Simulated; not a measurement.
# TlCu3: one candidate structure

Where does TlCu3 go from the start given, A15 type (Pm-3n, No. 223)?

Method: DFT PBE, scalar-relativistic, plane waves, PAW.

### Step 1. The starting structure

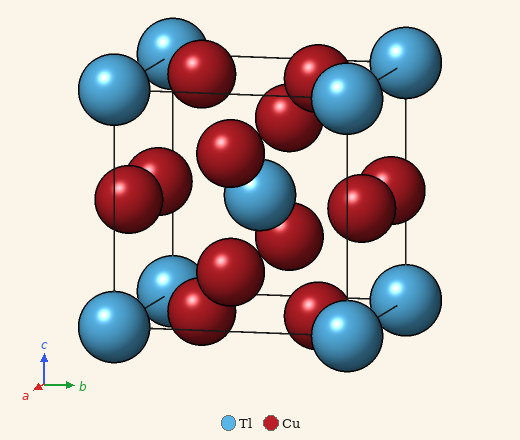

Start, viewed slightly off an axis; thallium blue, copper red. Atoms on the faces are drawn again on the opposite ones.

Structure file:

```
Tl Cu
1.0
     5.18949    0.00000    0.00000
     0.00000    5.18949    0.00000
     0.00000    0.00000    5.18949
Tl Cu
2 6
Direct
  0.00000 0.00000 0.00000
  0.50000 0.50000 0.50000
  0.00000 0.50000 0.25000
  0.00000 0.50000 0.75000
  0.25000 0.00000 0.50000
  0.75000 0.00000 0.50000
  0.50000 0.75000 0.00000
  0.50000 0.25000 0.00000
```

This is candidate A: A15 type (Pm-3n, No. 223).

### Step 2. A first look at the start (candidate A)

The input, input.yaml:

```yaml
crystal:
  lattice:
    - [5.1894939189, 0.0, 0.0]
    - [0.0, 5.1894939189, 0.0]
    - [0.0, 0.0, 5.1894939189]
  atoms:
    - { symbol: Tl, position: [0.0, 0.0, 0.0] }
    - { symbol: Tl, position: [0.5, 0.5, 0.5] }
    - { symbol: Cu, position: [0.0, 0.5, 0.25] }
    - { symbol: Cu, position: [0.0, 0.5, 0.75] }
    - { symbol: Cu, position: [0.25, 0.0, 0.5] }
    - { symbol: Cu, position: [0.75, 0.0, 0.5] }
    - { symbol: Cu, position: [0.5, 0.75, 0.0] }
    - { symbol: Cu, position: [0.5, 0.25, 0.0] }
basis:
  ecutwfc: 420
kpoints:
  mp_grid: { grid: [4, 4, 4] }
hamiltonian:
  xc: pbe
scf:
  occupations: { method: gaussian, width: 0.1 }
  lower_state_search: "off"
output:
  forces: true
  stress: true
  eigenvalues: true
```

Run with:

```bash
dft run input.yaml --threads 1 --pin off --max-ram 2560MiB --backend cpu --events-out ev --progress --plain --runs-dir out
```

What it wrote, shortened:

```text
Warning: RAYON_NUM_THREADS=1 ignored (pool sized by the plan → 1); use --threads N
[...]
Pseudopotentials: kind: paw
Pseudopotential: Tl, paw, valence charge 13, recommended cutoff 420 eV (normal), Tl.paw
Pseudopotential: Cu, paw, valence charge 19, recommended cutoff 420 eV (normal), Cu.paw
Functional definition: PBE
[...]
Crystal: 8 atoms, lattice volume = 139.757 Å³
Basis set: ecut = 420 eV, 2777 PW (Γ), exchange–correlation on 72×72×72 points (8 copies of the dense FFT grid, shifted against one another)
Bands: 84, of which v1, the nominal top of the filled ones, is band 70 counted from 1 (69 counted from 0)
Symmetry: 48 space group operations
Space group: Pm-3n (ITA 223), of the structure as read, at distance tolerance 5.2e-5 Å
[...]
Entropy (-TS):   -0.012535 eV (-1.567 meV/atom)
Fermi energy:    12.166946 eV
[...]
--- Forces (eV/Å), atoms counted from 1 ---
  atom   1  Tl     0.00000000     0.00000000     0.00000000
  atom   2  Tl    -0.00000000    -0.00000000     0.00000000
  atom   3  Cu     0.00000000     0.00000000     0.00000000
  atom   4  Cu     0.00000000     0.00000000    -0.00000000
  atom   5  Cu    -0.00000000    -0.00000000     0.00000000
  atom   6  Cu     0.00000000     0.00000000     0.00000000
  atom   7  Cu     0.00000000    -0.00000000     0.00000000
  atom   8  Cu    -0.00000000     0.00000000     0.00000000
[...]
--- Stress (GPa, compression-positive) ---
       -8.621617      -0.000000       0.000000
        0.000000      -8.621617       0.000000
        0.000000       0.000000      -8.621617
  P = ⅓ Tr σ = -8.6216 GPa (-86.216 kbar)
--- Band table (eV; the first three rows and the last of 10) ---
[...]
```

Wall time 11 s (1 thread of Arm Neoverse N1, shared host); peak memory 0.43 GiB.

The probe gives pressure -8.6 GPa, largest force 0.00 eV/Å, gap on this mesh none (metal). Stress or forces are large, so a loose relaxation on a coarse mesh comes first.

(Part 1 of 3 ends here.)
